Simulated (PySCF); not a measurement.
# Geometry relaxation, with input and output: C3H8Si (charge +1)

- system: C3H8Si, charge +1, multiplicity 2
- method: PBE0-D3(BJ)/def2-SVP geometry optimisation, gas phase (PySCF 2.14.0)

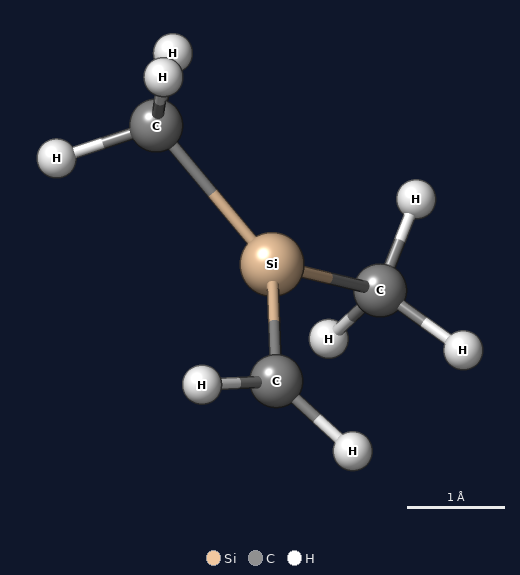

Figure 1. The starting structure (ball-and-stick view, seen at a tilt). Bond lengths as drawn: C–H 1.08 to 1.09 Å and C–Si 1.84 to 1.88 Å.

Input:
```
{"job": {"xc": "PBE0", "basis": "def2-SVP", "d3": "d3bj", "grid": 1, "kind": "geom"}, "charge": 1, "multiplicity": 2}
Si    -1.495560    -0.043356     0.144792
C     -1.622619    -0.935679    -1.501783
C     -1.322409    -0.941262     1.783216
C     -1.579259     1.790816     0.135225
H     -1.385952    -1.996287    -1.412295
H     -2.630858    -0.860629    -1.909759
H     -0.947245    -0.508346    -2.243480
H     -0.691782    -1.826448     1.693261
H     -2.291636    -1.276454     2.153199
H     -0.888321    -0.298926     2.550085
H     -1.302867     2.394351     0.987919
H     -1.908636     2.350771    -0.728755
```

The first line tells a small driver script what to run in PySCF; the rest is the geometry in Å.

Machine: 1 CPU thread, shared host.

Run as:
```bash
OMP_NUM_THREADS=1 python <driver script> task.json out
```

Log:
```
step   0  E = -407.86744317  max force = 0.022495
step   1  E = -407.87040236  max force = 0.005475
step   2  E = -407.87114301  max force = 0.003748
step   3  E = -407.87135799  max force = 0.001282
step   4  E = -407.87139002  max force = 0.000373
step   5  E = -407.87140371  max force = 0.000426
optimisation converged
```

Trajectory as extended XYZ (Å, eV, eV/Å), 6 frames, from step=0 to step=5:
```
12
Properties=species:S:1:pos:R:3:forces:R:3 step=0 energy=-11098.63844
Si   -1.4956   -0.0434    0.1448   -0.0608  -0.2203  -0.0446
C    -1.6226   -0.9357   -1.5018    0.2044   0.2489   0.9750
C    -1.3224   -0.9413    1.7832    0.2409   0.5823  -0.8469
C    -1.5793    1.7908    0.1352    0.0509  -1.1567   0.0191
H    -1.3860   -1.9963   -1.4123    0.0676  -0.3317   0.1901
H    -2.6309   -0.8606   -1.9098   -0.5051   0.1540  -0.0997
H    -0.9473   -0.5083   -2.2435    0.2687   0.3349  -0.2134
H    -0.6918   -1.8264    1.6933    0.1898  -0.3425  -0.2002
H    -2.2916   -1.2765    2.1532   -0.5376  -0.1106   0.0251
H    -0.8883   -0.2989    2.5501    0.0986   0.3429   0.1912
H    -1.3029    2.3944    0.9879    0.1191   0.2616   0.5420
H    -1.9086    2.3508   -0.7288   -0.1366   0.2373  -0.5377
12
Properties=species:S:1:pos:R:3:forces:R:3 step=1 energy=-11098.71897
Si   -1.5037   -0.0615    0.0765    0.0702   0.0400   0.2815
C    -1.7935   -1.3312   -1.2183    0.0036   0.2237  -0.1054
C    -1.1496   -0.4915    1.8290   -0.0561  -0.2027  -0.1709
C    -1.5603    1.7118   -0.3069   -0.0765  -0.0156   0.0776
H    -1.5652   -2.3580   -0.8985    0.0219   0.0586   0.0977
H    -2.8431   -1.2956   -1.5681    0.0543   0.0360   0.0358
H    -1.1650   -1.0704   -2.0901   -0.0527  -0.0731  -0.0092
H    -0.4969   -1.3799    1.8664   -0.0189  -0.0021   0.0565
H    -2.1048   -0.7826    2.3100    0.0381  -0.0137  -0.0154
H    -0.7055    0.3205    2.4219   -0.0120   0.0681  -0.1011
H    -1.3264    2.4288    0.4956   -0.0225  -0.0404  -0.1411
H    -1.8509    2.1571   -1.2666    0.0506  -0.0788  -0.0060
12
Properties=species:S:1:pos:R:3:forces:R:3 step=2 energy=-11098.73912
Si   -1.4981   -0.0547    0.0924    0.0585   0.0481   0.1927
C    -1.7898   -1.3056   -1.2073    0.0170   0.0955  -0.1332
C    -1.1497   -0.5171    1.8276   -0.0013  -0.1124  -0.0258
C    -1.5663    1.7097   -0.3061   -0.0429   0.0599  -0.0419
H    -1.5641   -2.3270   -0.8707   -0.0020   0.0042   0.0341
H    -2.8405   -1.2640   -1.5471   -0.0063   0.0021   0.0074
H    -1.1672   -1.0609   -2.0865   -0.0281  -0.0498  -0.0101
H    -0.4940   -1.4030    1.8669   -0.0036   0.0146   0.0178
H    -2.1037   -0.8136    2.3052    0.0069   0.0033   0.0064
H    -0.7111    0.3011    2.4156   -0.0069   0.0290  -0.0145
H    -1.3410    2.4725    0.4500   -0.0001  -0.0346   0.0201
H    -1.8393    2.1101   -1.2892    0.0088  -0.0599  -0.0530
12
Properties=species:S:1:pos:R:3:forces:R:3 step=3 energy=-11098.74497
Si   -1.4886   -0.0548    0.1080    0.0103   0.0059  -0.0078
C    -1.7887   -1.2838   -1.2116    0.0223  -0.0126  -0.0144
C    -1.1453   -0.5304    1.8385   -0.0001  -0.0349   0.0161
C    -1.5711    1.7019   -0.3116    0.0027   0.0659  -0.0171
H    -1.5726   -2.3059   -0.8706   -0.0167  -0.0263  -0.0209
H    -2.8419   -1.2317   -1.5411   -0.0234  -0.0021   0.0136
H    -1.1728   -1.0530   -2.0980    0.0054  -0.0042   0.0085
H    -0.4835   -1.4106    1.8853    0.0119   0.0102  -0.0085
H    -2.0984   -0.8305    2.3146   -0.0064   0.0077   0.0033
H    -0.7160    0.2965    2.4220   -0.0009   0.0007   0.0141
H    -1.3600    2.4822    0.4288   -0.0088   0.0199   0.0213
H    -1.8259    2.0675   -1.3137    0.0037  -0.0303  -0.0083
12
Properties=species:S:1:pos:R:3:forces:R:3 step=4 energy=-11098.74584
Si   -1.4836   -0.0507    0.1111    0.0027  -0.0081  -0.0143
C    -1.7881   -1.2807   -1.2095    0.0056  -0.0047   0.0105
C    -1.1433   -0.5361    1.8405   -0.0002   0.0149   0.0134
C    -1.5702    1.7069   -0.3131    0.0061   0.0192  -0.0082
H    -1.5789   -2.3054   -0.8705   -0.0088  -0.0035  -0.0105
H    -2.8431   -1.2231   -1.5339   -0.0092   0.0030   0.0059
H    -1.1740   -1.0548   -2.0979    0.0041   0.0035   0.0009
H    -0.4786   -1.4141    1.8841    0.0090   0.0046  -0.0120
H    -2.0971   -0.8394    2.3135   -0.0027   0.0019  -0.0037
H    -0.7174    0.2892    2.4291   -0.0013  -0.0070   0.0116
H    -1.3724    2.4985    0.4198   -0.0075  -0.0104   0.0154
H    -1.8181    2.0571   -1.3224    0.0023  -0.0134  -0.0091
12
Properties=species:S:1:pos:R:3:forces:R:3 step=5 energy=-11098.74621
Si   -1.4801   -0.0506    0.1123   -0.0010  -0.0046  -0.0083
C    -1.7888   -1.2792   -1.2089   -0.0061  -0.0107   0.0158
C    -1.1412   -0.5361    1.8424    0.0005   0.0219   0.0052
C    -1.5690    1.7065   -0.3152    0.0048  -0.0042   0.0002
H    -1.5856   -2.3066   -0.8740   -0.0017   0.0039  -0.0036
H    -2.8451   -1.2154   -1.5294    0.0016   0.0049  -0.0005
H    -1.1756   -1.0544   -2.0982   -0.0002   0.0043  -0.0013
H    -0.4726   -1.4113    1.8833    0.0037  -0.0009  -0.0037
H    -2.0951   -0.8433    2.3125    0.0016  -0.0066  -0.0046
H    -0.7191    0.2885    2.4349   -0.0016  -0.0054   0.0014
H    -1.3827    2.4993    0.4196   -0.0065  -0.0060  -0.0011
H    -1.8100    2.0500   -1.3285    0.0049   0.0035   0.0003
```

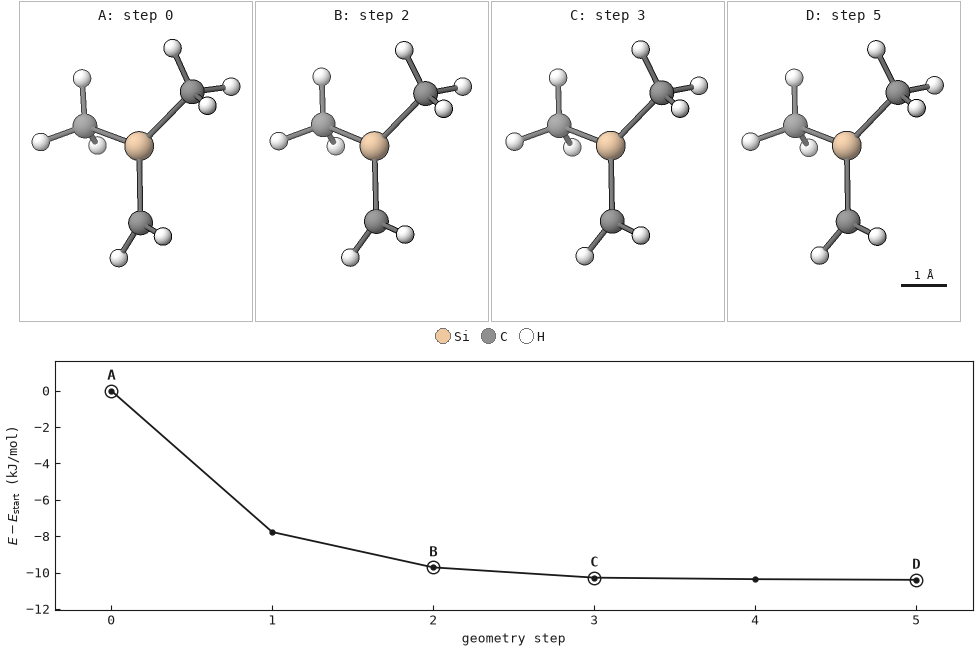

Figure 2. Frames of the relaxation (ball-and-stick view, seen at a tilt) above the curves, on which the letters mark them (steps are counted from 0).

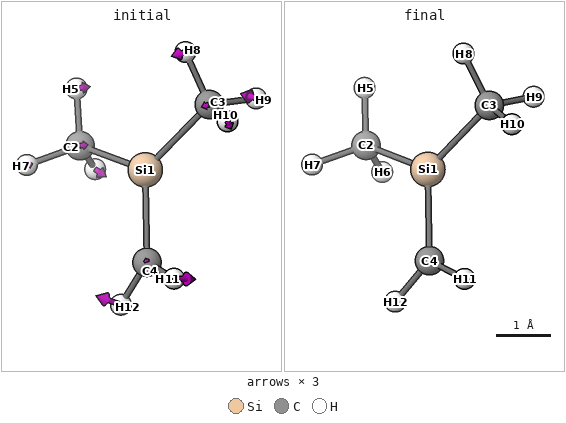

Figure 3. Before (left) and after (right) the relaxation, at one scale (ball-and-stick view, seen at a tilt). The pink arrows give the displacements, magnified 3 times. Over 5 geometry steps the energy falls by 10.4 kJ/mol. Largest force component: 1.2 eV/Å at the start, 0.022 eV/Å at the end. The largest move after the best rigid fit is that of H12, 0.20 Å. Largest moves by element: H 0.20 Å, C 0.06 Å, Si 0.02 Å. Distances before and after: Si1–C2 1.877 → 1.830 Å, Si1–C4 1.836 → 1.811 Å, C4–H11 1.081 → 1.097 Å, C2–H6 1.090 → 1.106 Å. Among the angles that change: Si1–C3–H9 111.2° → 108.4°, H8–C3–H10 107.8° → 110.0°. (Atoms are counted from 1 in the order of the input.)

Key numbers:

```json
{"quantity": "outcome", "value": "converged"}
{"quantity": "total energy", "value": "−407.871404 hartree"}
{"quantity": "⟨S²⟩", "value": "0.753"}
{"quantity": "point group", "value": "C1"}
{"quantity": "wall time", "value": "25 s"}
{"quantity": "peak memory", "value": "0.85 GiB"}
```

Hardware: one thread of Arm Neoverse V2. The machine was shared with other jobs.
